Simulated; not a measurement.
C₂H₅NSi (SMILES CC1=N[SiH2]1)

```yaml
atoms:
  - { symbol: C, position_ang: [0.0021, 1.1290, -1.0005] }
  - { symbol: C, position_ang: [0.2105, 0.0369, -0.0279] }
  - { symbol: N, position_ang: [1.2746, -0.4625, 0.4680] }
  - { symbol: Si, position_ang: [-0.1823, -1.2810, 1.1112] }
  - { symbol: H, position_ang: [-0.5387, 0.7513, -1.8716] }
  - { symbol: H, position_ang: [-0.6174, 1.9105, -0.5541] }
  - { symbol: H, position_ang: [0.9598, 1.5504, -1.3145] }
  - { symbol: H, position_ang: [-0.4610, -2.6589, 0.6563] }
  - { symbol: H, position_ang: [-0.5592, -1.0220, 2.5161] }
```

Geometry: PBE0-D4/def2-TZVP.

These are results of RKS PBE0-D4/def2-TZVPP, not measurements.

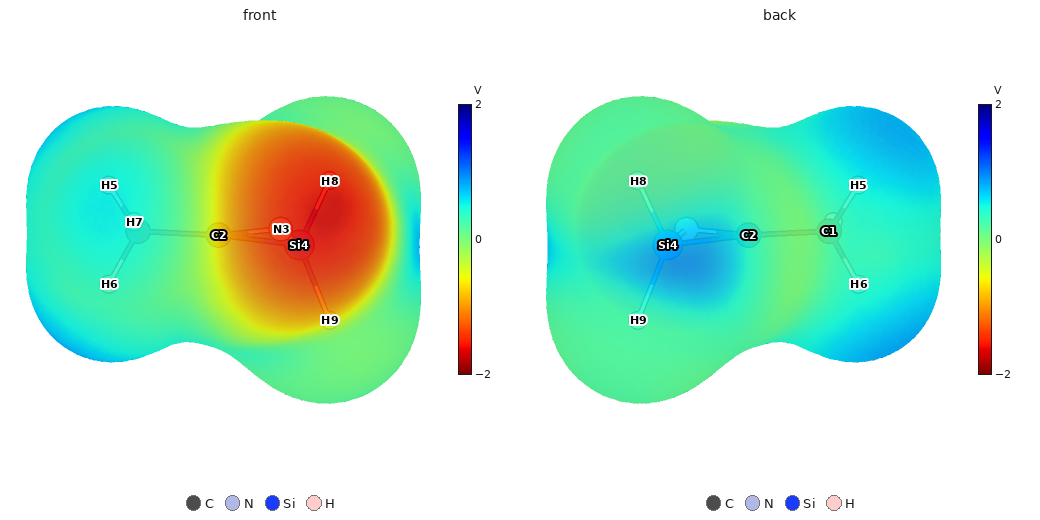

Figure 1. The electrostatic potential painted on the density surface at 0.001 e/bohr³, seen from the front and from behind; red is negative and blue positive.

Describe the electrostatic potential map.

The most negative region (about −1.6 V, or −37 kcal/mol for a unit charge) lies over N3, the most positive (about +0.8 V, or +18 kcal/mol for a unit charge) over Si4, H5 and H6. N3 is a likely acceptor of a hydrogen bond.

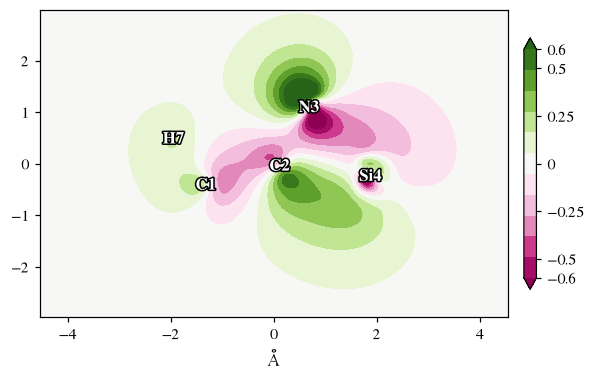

Figure 2. The HOMO on the plane of atoms C1, C2 and Si4 (values in Å⁻³ᐟ²; the overall sign is arbitrary).

What is the character of this orbital?

Its weight (Hirshfeld) is mainly on N3 (about 40 %), Si4 (about 30 %) and C2 (about 20 %). Its energy is −6.51 eV.

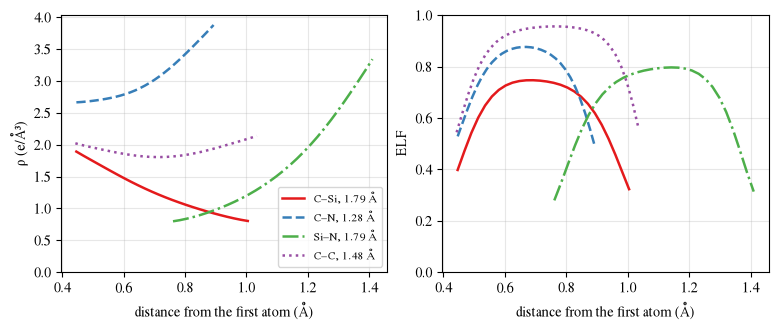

Figure 3. Electron density and ELF along straight lines between neighbouring atoms. The curves leave out the atomic cores.

Compare the contacts.

C–Si (1.79 Å): ρ at the midpoint is about 0.92 e/Å³; the ELF peaks at about 0.75 between the atoms.
C–N (1.28 Å): ρ is about 2.9 e/Å³ halfway; the ELF peaks at about 0.90 between the atoms: a covalent bond.
Si–N (1.79 Å): ρ at the midpoint is about 0.97 e/Å³; the ELF peaks at about 0.80 between the atoms (a polar covalent bond).
C–C (1.48 Å): the density is about 1.8 e/Å³ at the midpoint; the ELF peaks at about 0.95 between the atoms (localised, covalent bonding).

The PBE0-D4/def2-TZVPP single point behind this (9 atoms in its input) took 3.1 s of wall time on 2 threads of Arm Neoverse V1. Launch command: `dft run in.yaml --threads 2 --pin off --events-out ev --progress --plain --max-ram 4352MiB`. The host was shared, so the time is rough. The program was a development build.
